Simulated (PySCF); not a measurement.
**C$_{4}$H$_{5}$S (doublet): density, localisation and related maps**

```xyz
10

C    -1.4903    0.2449    0.2467
C    -0.3594    0.9444   -0.2841
C     0.8813    0.5946   -0.5782
C     1.4720   -0.6166   -0.0704
S     0.7046   -1.9183    0.5633
H    -2.0851    0.8560    0.9245
H    -1.1057   -0.6585    0.7838
H    -2.1285   -0.1231   -0.5572
H     1.5671    1.2846   -1.0497
H     2.5530   -0.6035   -0.0011
```

Geometry: GFN2-xTB.

Theory: PySCF, UKS B3LYP, pcH-1 on C H S, non-relativistic, mean-field spin-orbit, GIAO.

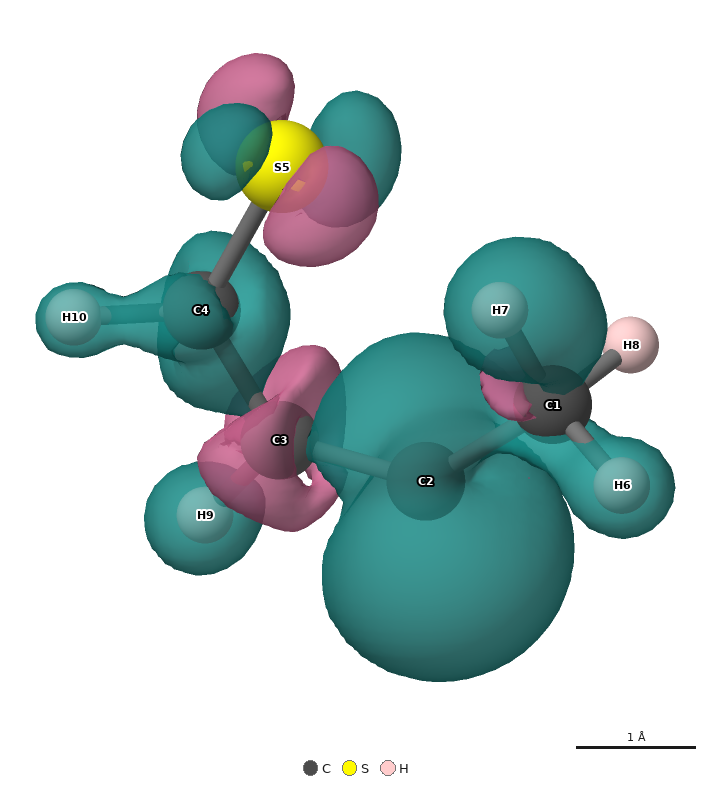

Figure 1. Isosurfaces of the spin density (α minus β) at +0.015 (teal) and −0.015 e/Å³ (pink), seen at a tilt.

Question: Which atoms carry the spin?

Answer: The unpaired spin (1 electron) lies mostly on C2 (about 0.7) and C1 (about 0.1), in electrons by Hirshfeld's partition.

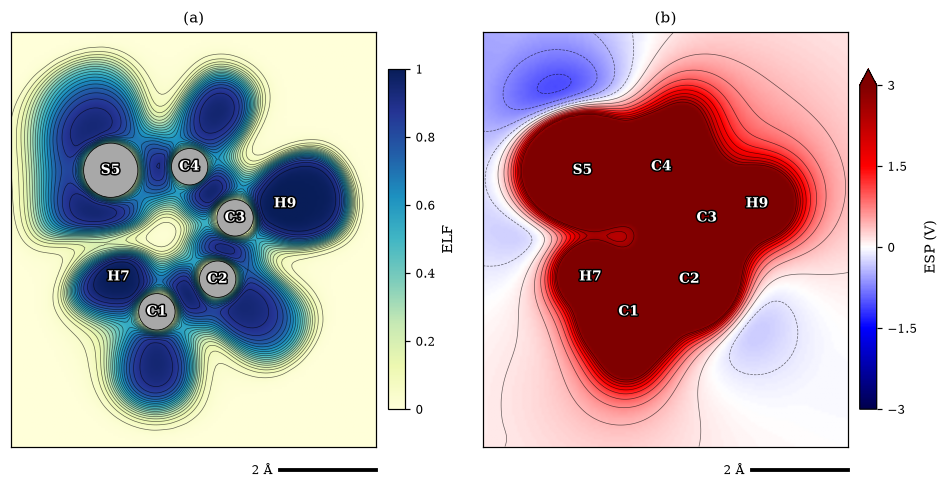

Figure 2. (a) ELF; (b) electrostatic potential on the plane of atoms C2, C3 and H9. Grey discs cover the atomic cores in the ELF map.

Question: Read the bonding off the picture.

Answer: Atoms in the plane: C, S and H.
C–C (1.32 Å): the ELF peaks at about 0.90 between the atoms (a short, multiple covalent bond).
C–S (1.64 Å): the ELF peaks at about 0.90 between the atoms: localised, covalent bonding.
C–H (1.08 Å): the ELF climbs to about 1 towards the hydrogen, as it does in any bond to H; a covalent bond by its length.
C–C (1.43 Å): the ELF peaks at about 0.95 between the atoms; localised, covalent bonding.
The ELF also peaks beside C2 and S5, away from the bonds: non-bonding electrons, paired or unpaired.
In this plane, outside the dense part of the molecule, the potential is most negative (−1.1 V) near S5.

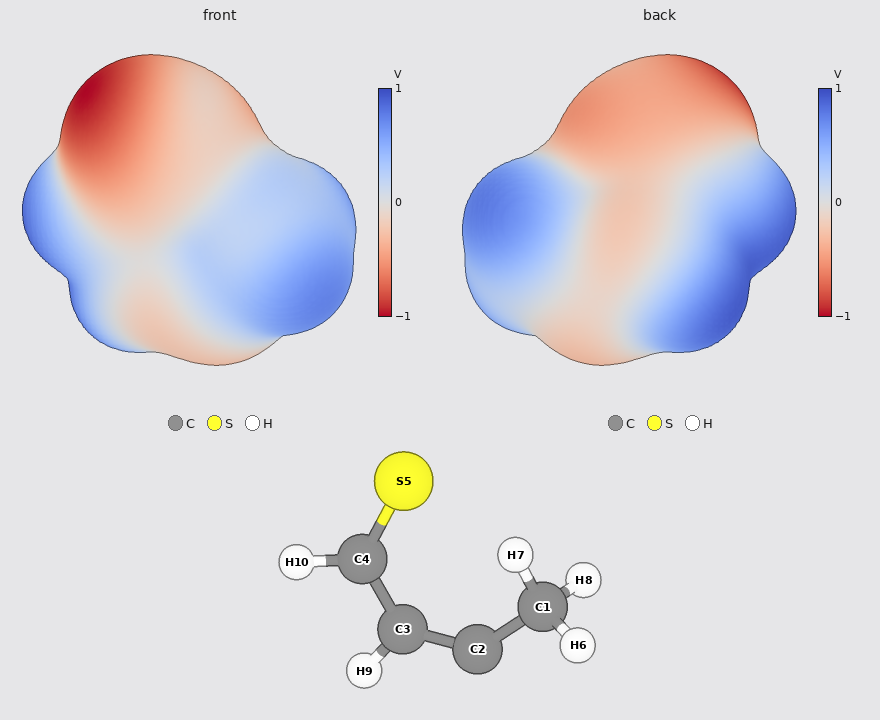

Figure 3. The molecular electrostatic potential painted on the density surface at 0.001 e/bohr³, seen from the front and from behind; the colour scale runs from red (negative) to blue (positive). The bare structure is drawn below in the same view.

Question: Where is the surface potential most negative and most positive?

Answer: The most negative region (about −1.0 V) lies over S5, the most positive (about +0.9 V) over C3, C4, H9 and H10.

Time and hardware: the PySCF run behind this (10 atoms in its input) took 28 s of wall time on one thread of Arm Neoverse V1, with a peak memory of 0.7 GiB. The host was shared with other jobs.
